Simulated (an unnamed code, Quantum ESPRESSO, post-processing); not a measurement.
# H-GeGe-H chair, 1 layer against a metal electrode, part 3 of 5

Aim: potential against charge for H-GeGe-H chair, 1 layer facing a metal electrode, and the capacitance that follows.

Quantum ESPRESSO 7.5; plane-wave DFT, PBE, GBRV ultrasoft pseudopotentials; geometry by the unnamed code with PAW datasets.

So far: Set-up; Relaxation with the unnamed code; Ground state: charge -0.0407 e a cell; Self-consistent run: charge -0.0204 e.

### 5. SCF with pw.x

Input file q2.in:

```
&control
  prefix = 'q2'
  outdir = './out'
  pseudo_dir = './pseudo'
  calculation = 'scf'
  tprnfor = .true.
/
&system
  ibrav = 0
  nat = 4
  ntyp = 2
  ecutwfc = 40
  ecutrho = 200
  occupations = 'smearing'
  smearing = 'fd'
  degauss = 0.004
  assume_isolated = 'esm'
  esm_bc = 'bc3'
  tot_charge = 0.0
/
&electrons
  conv_thr = 1e-08
  mixing_beta = 0.4
  electron_maxstep = 120
  mixing_mode = 'local-TF'
  startingpot = 'file'
/
ATOMIC_SPECIES
  H   1.0080  h_pbe_v1.4.uspp.F.UPF
  Ge  72.6300  ge_pbe_v1.4.uspp.F.UPF
CELL_PARAMETERS angstrom
  4.07092226350004 0.00000000000000 0.00000000000000
  -2.03546113175002 3.52552209702268 0.00000000000000
  0.00000000000000 0.00000000000000 19.82000000000000
ATOMIC_POSITIONS crystal
  H   0.666666666667 0.333333333333 0.054520619947
  Ge  0.666666666667 0.333333333333 0.132806112292
  Ge  0.333333333333 0.666666666667 0.169918404897
  H   0.333333333333 0.666666666667 0.248203900739
K_POINTS automatic
  24 24 1 0 0 0
```

Command:

```sh
$ cp -r out/q1.save out/q2.save
$ OMP_NUM_THREADS=1 mpirun -n 4 pw.x -nk 4 -in q2.in > q2.out
```

The program printed:

```text
[banner, memory and clock lines left out]
Program PWSCF v.7.5 starts
[...]
Message from routine setup:
[...]
number of electrons       =        30.00
     number of Kohn-Sham states=           19
     kinetic-energy cutoff     =      40.0000  Ry
     charge density cutoff     =     200.0000  Ry
[...]
number of k points=    61  Fermi-Dirac smearing, width (Ry)=  0.0040
[...]
Dense  grid:    91681 G-vectors     FFT dimensions: (  36,  36, 180)
[...]
The initial density is read from file :
[...]
negative rho (up, down):  1.797E-04 0.000E+00
     Starting wfcs are   20 randomized atomic wfcs
[...]
negative rho (up, down):  1.709E-04 0.000E+00
[...]
estimated scf accuracy    <       0.00283604 Ry
[...]
negative rho (up, down):  2.397E-04 0.000E+00
[...]
estimated scf accuracy    <       0.00176658 Ry
[...]
negative rho (up, down):  1.621E-04 0.000E+00
[...]
estimated scf accuracy    <       0.00015005 Ry
[...]
negative rho (up, down):  1.016E-04 0.000E+00
[...]
estimated scf accuracy    <       0.00011052 Ry
[...]
negative rho (up, down):  5.264E-05 0.000E+00
[...]
estimated scf accuracy    <       0.00004265 Ry
[...]
negative rho (up, down):  2.213E-05 0.000E+00
[...]
estimated scf accuracy    <       0.00002825 Ry
[...]
negative rho (up, down):  1.359E-05 0.000E+00
[...]
estimated scf accuracy    <       0.00001450 Ry
[...]
negative rho (up, down):  4.335E-05 0.000E+00
[...]
estimated scf accuracy    <       0.00000748 Ry
[...]
negative rho (up, down):  7.789E-05 0.000E+00
[...]
estimated scf accuracy    <       0.00000283 Ry
[...]
negative rho (up, down):  6.354E-05 0.000E+00
[...]
estimated scf accuracy    <       0.00000079 Ry
[...]
negative rho (up, down):  1.512E-04 0.000E+00
[...]
estimated scf accuracy    <       0.00000039 Ry
[...]
negative rho (up, down):  1.457E-04 0.000E+00
[...]
estimated scf accuracy    <       0.00000025 Ry
[...]
negative rho (up, down):  1.778E-04 0.000E+00
[...]
estimated scf accuracy    <       0.00000009 Ry
[...]
negative rho (up, down):  1.759E-04 0.000E+00
[...]
estimated scf accuracy    <       0.00000004 Ry
[...]
negative rho (up, down):  1.865E-04 0.000E+00
[...]
the Fermi energy is    -4.3937 ev
!    total energy              =    -429.60460895 Ry
     estimated scf accuracy    <          8.9E-09 Ry
     smearing contrib. (-TS)   =      -0.00000007 Ry
     internal energy E=F+TS    =    -429.60460888 Ry
[...]
one-electron contribution =   -5689.47942332 Ry
     hartree contribution      =    2857.90624881 Ry
     xc contribution           =    -117.94546413 Ry
     ewald contribution        =    2519.91402976 Ry
     convergence has been achieved in  15 iterations
     negative rho (up, down):  1.865E-04 0.000E+00
[...]
Total force =     0.000743     Total SCF correction =     0.000173
[...]
```

This step gave:

| Property | Result |
| --- | --- |
| Fermi energy | -4.394 eV |
| vacuum line at the lower end of the cell, over the Fermi level | 4.394 eV |
| slope of the potential above | 4.41e-6 eV/Å |
| vacuum line at the upper end of the cell, over the Fermi level | 4.394 eV |

The run needed 15 iterations to bring the estimated error under 1e-08 Ry.

The electrode's potential over the Fermi level goes from 2.267 to 4.394 eV, the far face's from 3.550 to 4.394 eV. The neutral sheet has a gap, in which the smearing places the Fermi level.

### 6. SCF with pw.x: charge 0.0204 e

q3.in is the input of step 5 with these lines changed:

```diff
@@ -1,3 +1,3 @@
 &control
-  prefix = 'q2'
+  prefix = 'q3'
   outdir = './out'
@@ -18,3 +18,3 @@
   esm_bc = 'bc3'
-  tot_charge = 0.0
+  tot_charge = 0.0204
 /
```

Command:

```sh
$ cp -r out/q2.save out/q3.save
$ OMP_NUM_THREADS=1 mpirun -n 4 pw.x -nk 4 -in q3.in > q3.out
```

The program printed:

```text
[banner, memory and clock lines left out]
Program PWSCF v.7.5 starts
[...]
Message from routine setup:
[...]
number of electrons       =        29.98
     number of Kohn-Sham states=           19
     kinetic-energy cutoff     =      40.0000  Ry
     charge density cutoff     =     200.0000  Ry
[...]
number of k points=    61  Fermi-Dirac smearing, width (Ry)=  0.0040
[...]
Dense  grid:    91681 G-vectors     FFT dimensions: (  36,  36, 180)
[...]
The initial density is read from file :
[...]
negative rho (up, down):  1.863E-04 0.000E+00
     Starting wfcs are   20 randomized atomic wfcs
[...]
negative rho (up, down):  1.770E-04 0.000E+00
[...]
estimated scf accuracy    <       0.00275071 Ry
[...]
negative rho (up, down):  2.576E-04 0.000E+00
[...]
estimated scf accuracy    <       0.00171530 Ry
[...]
negative rho (up, down):  1.847E-04 0.000E+00
[...]
estimated scf accuracy    <       0.00014174 Ry
[...]
negative rho (up, down):  1.156E-04 0.000E+00
[...]
estimated scf accuracy    <       0.00010279 Ry
[...]
negative rho (up, down):  6.051E-05 0.000E+00
[...]
estimated scf accuracy    <       0.00003854 Ry
[...]
negative rho (up, down):  2.231E-05 0.000E+00
[...]
estimated scf accuracy    <       0.00002559 Ry
[...]
negative rho (up, down):  1.442E-05 0.000E+00
[...]
estimated scf accuracy    <       0.00001123 Ry
[...]
negative rho (up, down):  3.816E-05 0.000E+00
[...]
estimated scf accuracy    <       0.00000606 Ry
[...]
negative rho (up, down):  8.692E-05 0.000E+00
[...]
estimated scf accuracy    <       0.00000245 Ry
[...]
negative rho (up, down):  7.620E-05 0.000E+00
[...]
estimated scf accuracy    <       0.00000056 Ry
[...]
negative rho (up, down):  1.558E-04 0.000E+00
[...]
estimated scf accuracy    <       0.00000038 Ry
[...]
negative rho (up, down):  1.602E-04 0.000E+00
[...]
estimated scf accuracy    <       0.00000042 Ry
[...]
negative rho (up, down):  1.809E-04 0.000E+00
[...]
estimated scf accuracy    <       0.00000004 Ry
[...]
negative rho (up, down):  1.774E-04 0.000E+00
[...]
estimated scf accuracy    <       0.00000004 Ry
[...]
negative rho (up, down):  1.899E-04 0.000E+00
[...]
the Fermi energy is    -6.2883 ev
!    total energy              =    -429.59626744 Ry
     estimated scf accuracy    <          7.0E-09 Ry
     smearing contrib. (-TS)   =      -0.00015684 Ry
     internal energy E=F+TS    =    -429.59611060 Ry
[...]
one-electron contribution =   -5686.60337968 Ry
     hartree contribution      =    2855.02698459 Ry
     xc contribution           =    -117.93374527 Ry
     ewald contribution        =    2519.91402976 Ry
     convergence has been achieved in  15 iterations
     negative rho (up, down):  1.899E-04 0.000E+00
[...]
Total force =     0.003750     Total SCF correction =     0.000097
[...]
```

Numbers from this step:

* Fermi energy: -6.288 eV
* vacuum line at the lower end of the cell, over the Fermi level: 4.996 eV
* slope of the potential above: 0.2575 eV/Å
* vacuum line at the upper end of the cell, over the Fermi level: 6.288 eV

The electrode's potential over the Fermi level goes from 4.394 to 6.288 eV, the far face's from 4.394 to 4.996 eV. The neutral sheet has a gap, in which the smearing places the Fermi level.

### 7. SCF with pw.x: charge 0.0407 e

q4.in is the input of step 6 with these lines changed:

```diff
@@ -1,3 +1,3 @@
 &control
-  prefix = 'q3'
+  prefix = 'q4'
   outdir = './out'
@@ -18,3 +18,3 @@
   esm_bc = 'bc3'
-  tot_charge = 0.0204
+  tot_charge = 0.0407
 /
```

Command:

```sh
$ cp -r out/q3.save out/q4.save
$ OMP_NUM_THREADS=1 mpirun -n 4 pw.x -nk 4 -in q4.in > q4.out
```

The program printed:

```text
[banner, memory and clock lines left out]
Program PWSCF v.7.5 starts
[...]
Message from routine setup:
[...]
number of electrons       =        29.96
     number of Kohn-Sham states=           19
     kinetic-energy cutoff     =      40.0000  Ry
     charge density cutoff     =     200.0000  Ry
[...]
number of k points=    61  Fermi-Dirac smearing, width (Ry)=  0.0040
[...]
Dense  grid:    91681 G-vectors     FFT dimensions: (  36,  36, 180)
[...]
The initial density is read from file :
[...]
negative rho (up, down):  1.898E-04 0.000E+00
     Starting wfcs are   20 randomized atomic wfcs
[...]
negative rho (up, down):  1.787E-04 0.000E+00
[...]
estimated scf accuracy    <       0.00265973 Ry
[...]
negative rho (up, down):  2.590E-04 0.000E+00
[...]
estimated scf accuracy    <       0.00166108 Ry
[...]
negative rho (up, down):  1.913E-04 0.000E+00
[...]
estimated scf accuracy    <       0.00013605 Ry
[...]
negative rho (up, down):  1.155E-04 0.000E+00
[...]
estimated scf accuracy    <       0.00009727 Ry
[...]
negative rho (up, down):  5.826E-05 0.000E+00
[...]
estimated scf accuracy    <       0.00003796 Ry
[...]
negative rho (up, down):  2.175E-05 0.000E+00
[...]
estimated scf accuracy    <       0.00002453 Ry
[...]
negative rho (up, down):  1.920E-05 0.000E+00
[...]
estimated scf accuracy    <       0.00001079 Ry
[...]
negative rho (up, down):  4.623E-05 0.000E+00
[...]
estimated scf accuracy    <       0.00000434 Ry
[...]
negative rho (up, down):  8.883E-05 0.000E+00
[...]
estimated scf accuracy    <       0.00000198 Ry
[...]
negative rho (up, down):  8.308E-05 0.000E+00
[...]
estimated scf accuracy    <       0.00000042 Ry
[...]
negative rho (up, down):  1.689E-04 0.000E+00
[...]
estimated scf accuracy    <       0.00000022 Ry
[...]
negative rho (up, down):  1.673E-04 0.000E+00
[...]
estimated scf accuracy    <       0.00000026 Ry
[...]
negative rho (up, down):  1.852E-04 0.000E+00
[...]
estimated scf accuracy    <       0.00000002 Ry
[...]
negative rho (up, down):  1.826E-04 0.000E+00
[...]
estimated scf accuracy    <       0.00000001 Ry
[...]
negative rho (up, down):  1.928E-04 0.000E+00
[...]
the Fermi energy is    -7.6737 ev
!    total energy              =    -429.58584780 Ry
     estimated scf accuracy    <          2.7E-09 Ry
     smearing contrib. (-TS)   =      -0.00021482 Ry
     internal energy E=F+TS    =    -429.58563298 Ry
[...]
one-electron contribution =   -5683.72559824 Ry
     hartree contribution      =    2852.14786188 Ry
     xc contribution           =    -117.92192638 Ry
     ewald contribution        =    2519.91402976 Ry
     convergence has been achieved in  15 iterations
     negative rho (up, down):  1.928E-04 0.000E+00
[...]
Total force =     0.008043     Total SCF correction =     0.000073
[...]
```

Numbers from this step:

| Quantity | Value |
| --- | --- |
| Fermi energy | -7.674 eV |
| vacuum line at the lower end of the cell, over the Fermi level | 5.088 eV |
| slope of the potential above | 0.5137 eV/Å |
| vacuum line at the upper end of the cell, over the Fermi level | 7.674 eV |

The electrode's potential over the Fermi level goes from 6.288 to 7.674 eV, the far face's from 4.996 to 5.088 eV.

### 8. Self-consistent run: charge 0.0815 e

q5.in is the input of step 7 with these lines changed:

```diff
@@ -1,3 +1,3 @@
 &control
-  prefix = 'q4'
+  prefix = 'q5'
   outdir = './out'
@@ -18,3 +18,3 @@
   esm_bc = 'bc3'
-  tot_charge = 0.0407
+  tot_charge = 0.0815
 /
```

Command:

```sh
$ cp -r out/q4.save out/q5.save
$ OMP_NUM_THREADS=1 mpirun -n 4 pw.x -nk 4 -in q5.in > q5.out
```

The program printed:

```text
[banner, memory and clock lines left out]
Program PWSCF v.7.5 starts
[...]
Message from routine setup:
[...]
number of electrons       =        29.92
     number of Kohn-Sham states=           19
     kinetic-energy cutoff     =      40.0000  Ry
     charge density cutoff     =     200.0000  Ry
[...]
number of k points=    61  Fermi-Dirac smearing, width (Ry)=  0.0040
[...]
Dense  grid:    91681 G-vectors     FFT dimensions: (  36,  36, 180)
[...]
The initial density is read from file :
[...]
negative rho (up, down):  1.925E-04 0.000E+00
     Starting wfcs are   20 randomized atomic wfcs
[...]
negative rho (up, down):  1.641E-04 0.000E+00
[...]
estimated scf accuracy    <       0.01053527 Ry
[...]
negative rho (up, down):  5.513E-04 0.000E+00
[...]
estimated scf accuracy    <       0.00658901 Ry
[...]
negative rho (up, down):  3.662E-04 0.000E+00
[...]
estimated scf accuracy    <       0.00055939 Ry
[...]
negative rho (up, down):  2.548E-04 0.000E+00
[...]
estimated scf accuracy    <       0.00016514 Ry
[...]
negative rho (up, down):  3.101E-05 0.000E+00
[...]
estimated scf accuracy    <       0.00009918 Ry
[...]
negative rho (up, down):  1.376E-05 0.000E+00
[...]
estimated scf accuracy    <       0.00003153 Ry
[...]
negative rho (up, down):  1.334E-05 0.000E+00
[...]
estimated scf accuracy    <       0.00002005 Ry
[...]
negative rho (up, down):  9.902E-05 0.000E+00
[...]
estimated scf accuracy    <       0.00000761 Ry
[...]
negative rho (up, down):  1.336E-05 0.000E+00
[...]
estimated scf accuracy    <       0.00000356 Ry
[...]
negative rho (up, down):  1.454E-04 0.000E+00
[...]
estimated scf accuracy    <       0.00000231 Ry
[...]
negative rho (up, down):  1.523E-04 0.000E+00
[...]
estimated scf accuracy    <       0.00000084 Ry
[...]
negative rho (up, down):  1.560E-04 0.000E+00
[...]
estimated scf accuracy    <       0.00000036 Ry
[...]
negative rho (up, down):  1.820E-04 0.000E+00
[...]
estimated scf accuracy    <       0.00000007 Ry
[...]
negative rho (up, down):  1.819E-04 0.000E+00
[...]
estimated scf accuracy    <       0.00000003 Ry
[...]
negative rho (up, down):  1.925E-04 0.000E+00
[...]
estimated scf accuracy    <       0.00000001 Ry
[...]
negative rho (up, down):  1.972E-04 0.000E+00
[...]
the Fermi energy is   -10.4431 ev
!    total energy              =    -429.55868135 Ry
     estimated scf accuracy    <          1.9E-09 Ry
     smearing contrib. (-TS)   =      -0.00028525 Ry
     internal energy E=F+TS    =    -429.55839610 Ry
[...]
one-electron contribution =   -5677.89640557 Ry
     hartree contribution      =    2846.32176804 Ry
     xc contribution           =    -117.89778834 Ry
     ewald contribution        =    2519.91402976 Ry
     convergence has been achieved in  16 iterations
     negative rho (up, down):  1.972E-04 0.000E+00
[...]
Total force =     0.016475     Total SCF correction =     0.000281
[...]
```

Read from the output:

```
Fermi energy                                                   : -10.44 eV
vacuum line at the lower end of the cell, over the Fermi level : 5.236 eV
slope of the potential above                                   : 1.029 eV/Å
vacuum line at the upper end of the cell, over the Fermi level : 10.44 eV
```

The electrode's potential over the Fermi level goes from 7.674 to 10.443 eV, the far face's from 5.088 to 5.236 eV.

Gauss's law asks for a slope of 180.95 q/A = 1.028 eV/Å in the gap; the run gives 1.029.

Each curve counts from the Fermi level of its own run.

The runs together. The potential energy by z:

```
z (Å)  potential at -0.0204 e (eV)  potential at 0 e (eV)  potential at 0.0204 e (eV)  potential at 0.0407 e (eV)  potential at 0.0815 e (eV)
   -8                         3.55                   4.39                        5.00                        5.09                        5.24
   -6                         3.55                   4.39                        5.00                        5.09                        5.24
   -4                         3.55                   4.39                        5.00                        5.09                        5.24
   -2                         3.55                   4.39                        5.00                        5.09                        5.24
    0                         3.45                   4.29                        4.89                        4.99                        5.13
    2                        -2.51                  -1.67                       -1.08                       -1.00                      -0.879
    4                        -2.46                  -1.60                      -0.985                      -0.879                      -0.701
    6                         3.16                   4.29                        5.19                        5.58                        6.35
    8                         2.76                   4.39                        5.80                        6.69                        8.48
```

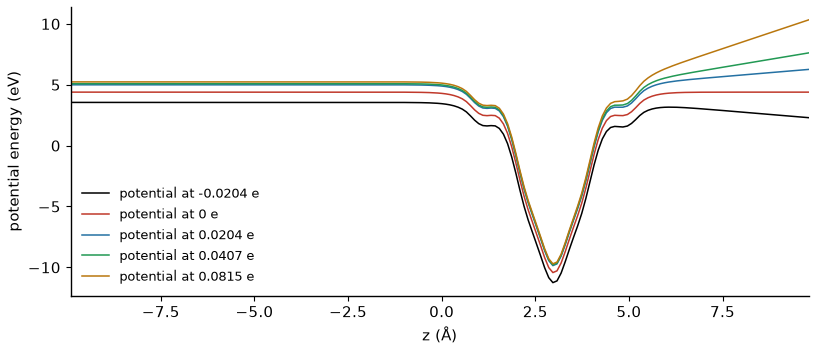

Potential energy against z.

### 9. Potential against charge, and the capacitance

The electrode's potential less the Fermi level by charge of the slab:

```
charge of the slab (1e13 e/cm²)  electrode's potential less the Fermi level (eV)
                          -1.42                                             2.27
                           0.00                                             4.39
                           1.42                                             6.29
                           2.84                                             7.67
                           5.68                                             10.4
```

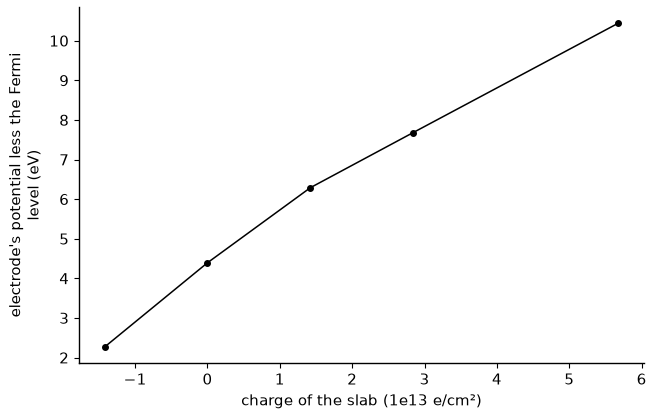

Electrode's potential less the Fermi level against charge of the slab.

Slopes between neighbouring charges; a slope that includes zero charge spans the gap. Table of differential capacitance by charge of the slab:

```
charge of the slab (1e13 e/cm²)  differential capacitance (μF/cm²)
                          -0.71                               1.07
                           0.71                               1.20
                           2.13                               1.64
                           4.26                               1.64
```

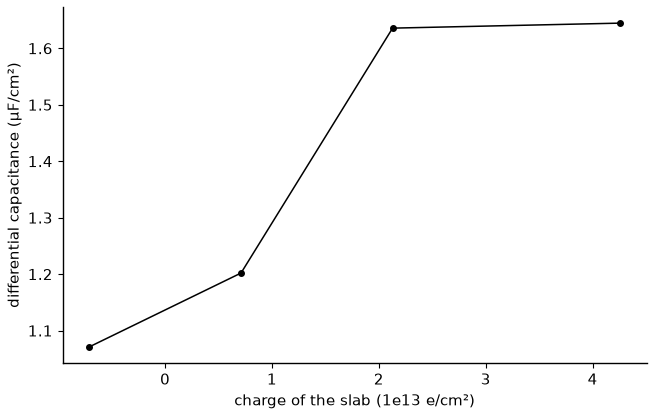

Differential capacitance against charge of the slab.

(Continued in part 4 of 5.)

[Logs are printed without paths, hosts, clocks, repeated set-up lines and the standing remarks that a program may print on its own settings, such as how far it seeks lower states.]

[Hosts, paths, dates, database ids (printed as entryN), source tags and the programs' standing remarks are cut or masked in the printed files.]

[Maps of the electrostatic potential energy from the unnamed code leave out the sawtooth potential of an applied field or a dipole correction, so their vacuum need not be flat; planar profiles and work functions include it.]
